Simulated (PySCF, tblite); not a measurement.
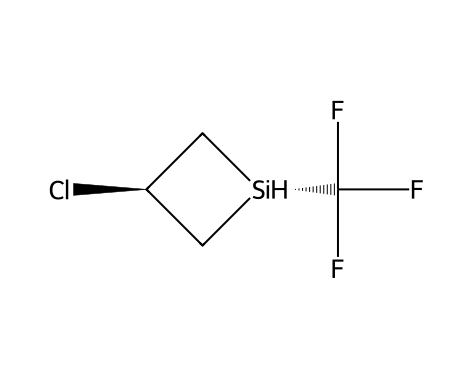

A structural formula.

Transcribe the drawing into SMILES.

FC(F)(F)[Si@H]1C[C@H](Cl)C1

Give the formula, hydrogens included.

C4H6ClF3Si.

More results for the same structure follow; atom numbers are the same in all pictures, views and colours differ. The geometry was computed by an optimisation with GFN2-xTB. A GFN2-xTB frequency run at this geometry shows a minimum.

**Geometry**

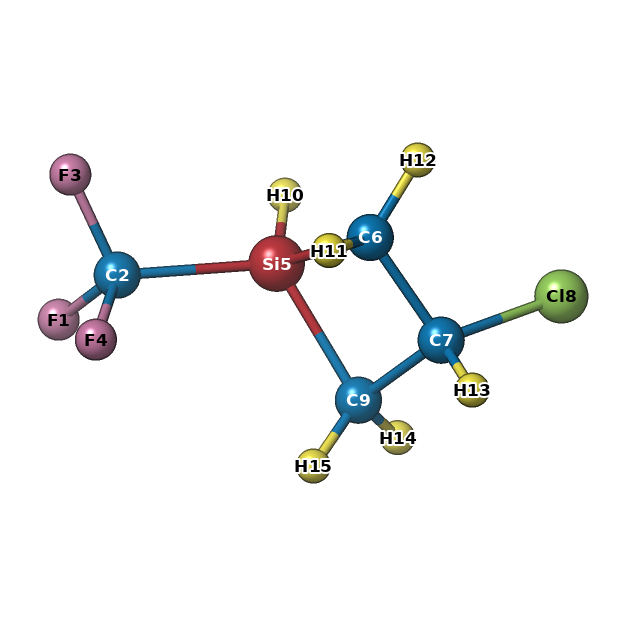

Numbered structure. A GFN2-xTB frequency run at this geometry shows a minimum.

What are the angles F1–C2–Si5, C2–Si5–C6, F3–C2–F4, F3–C2–Si5, Si5–C6–H12, Si5–C9–C7, Si5–C9–H14, Si5–C9–H15, C6–Si5–C9, C6–Si5–H10, C6–C7–C9, C7–C6–H11?

```csv
angle,degrees
F1–C2–Si5,112.2
C2–Si5–C6,114.7
F3–C2–F4,106.3
F3–C2–Si5,112.4
Si5–C6–H12,119.2
Si5–C9–C7,89.6
Si5–C9–H14,119.2
Si5–C9–H15,114.4
C6–Si5–C9,76.0
C6–Si5–H10,121.6
C6–C7–C9,99.8
C7–C6–H11,110.8
```

**Charges**

The questions are on Mulliken charges. A GFN2-xTB frequency run at this geometry shows a minimum. Method: PBE0/pcSseg-1, gas phase (PySCF 2.14.0).

Give the Mulliken charges atom by atom.

```
atom  value (e)
  F1      −0.27
  C2       0.52
  F3      −0.27
  F4      −0.28
 Si5       0.79
  C6      −0.46
  C7      −0.26
 Cl8      −0.11
  C9      −0.45
 H10      −0.03
 H11       0.16
 H12       0.17
 H13       0.17
 H14       0.17
 H15       0.16
```

**Electronic properties**

A GFN2-xTB frequency run at this geometry shows a minimum. Method: CAM-B3LYP/def2-SVPD, gas phase (PySCF 2.14.0). Excitations: vertical, linear response.

Estimate the HOMO–LUMO gap.

10.56 eV.

Estimate the mean static polarisability.

86.3 bohr³.

Estimate the HOMO energy (Kohn–Sham orbital).

−9.93 eV.

Give the brightest of the 8 lowest singlets at this level.

7.89 eV.

**NMR shielding**

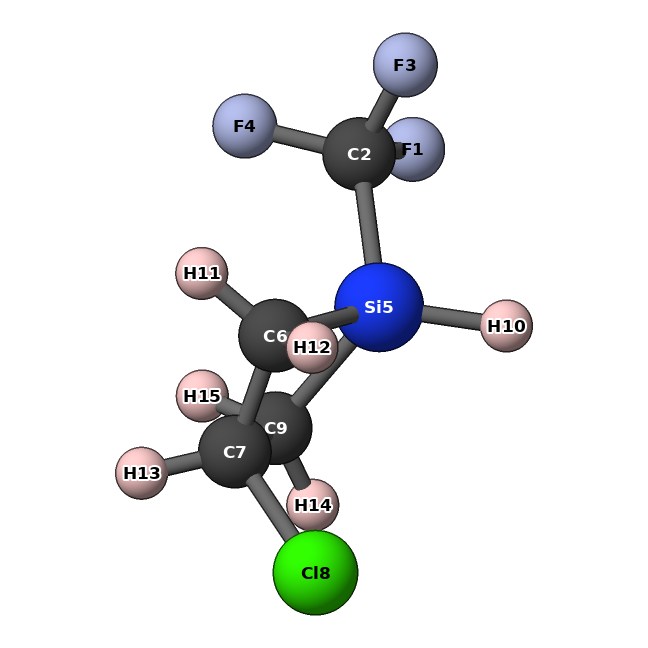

A GFN2-xTB frequency run at this geometry shows a minimum. Method: GIAO PBE0/pcSseg-1 NMR shielding, non-relativistic, gas phase (PySCF 2.14.0). Principal shieldings σ11 ≤ σ22 ≤ σ33, span Ω = σ33 − σ11, skew κ = 3(σiso − σ22)/Ω.

Give the shielding tensors of the Si atoms.

```json
{"atom": "Si5", "σ11": "321.9", "σ22": "372.8", "σ33": "378.1", "σiso": "357.6", "Ω": "56.3", "κ": "−0.81"}
```

Shieldings and span in ppm.

**Ring current**

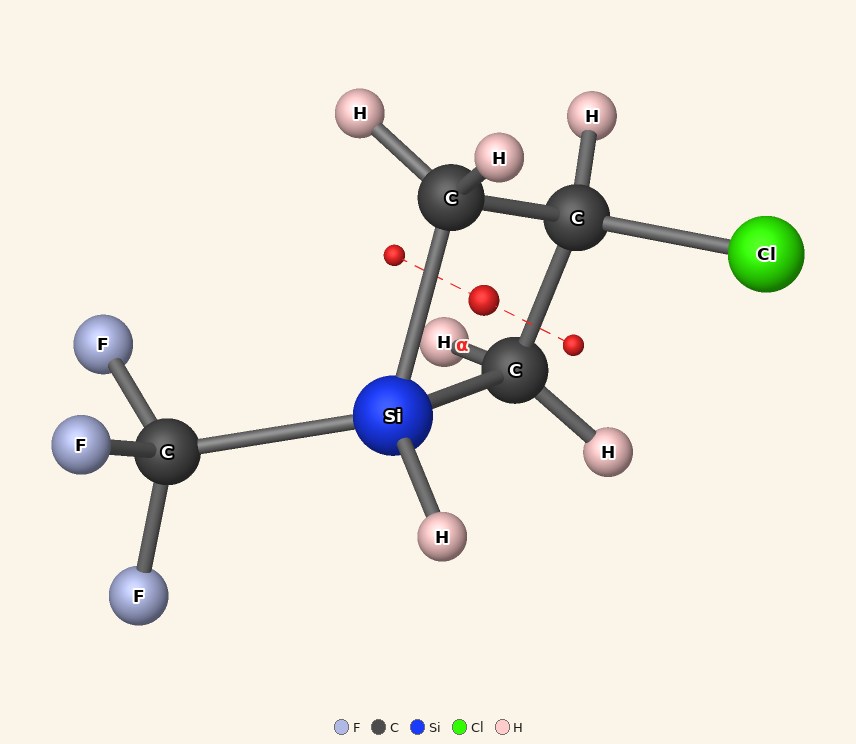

The small points mark where nucleus-independent chemical shifts (NICS) were computed: at the centre of each lettered ring and 1 Å above and below it. A GFN2-xTB frequency run at this geometry shows a minimum. Properties computed with GIAO PBE0/pcSseg-1 NMR shielding, non-relativistic, gas phase (PySCF 2.14.0).

Give NICS(0), NICS(1) and the out-of-plane component NICS(1)zz for each ring (means of the two sides).

| ring | members | NICS(0) | NICS(1) | NICS(1)zz |
| --- | --- | --- | --- | --- |
| α | C3Si | 0.5 | −1.3 | 3.7 |

Values in ppm.

Mulliken values depend strongly on the basis set and can even reverse the polarity of a bond. The geometry is semi-empirical. Around Si such bond lengths and angles can be off by a tenth of an ångström or more and by several degrees, and values that hang on the shape move with them.

Wall time of the runs with 15 atoms in the input: PBE0/pcSseg-1 NMR shielding in PySCF, 60 s; TDDFT CAM-B3LYP/def2-SVPD in PySCF, 2.4 min. They ran on one thread of Arm Neoverse N1. The hosts were shared with other jobs.
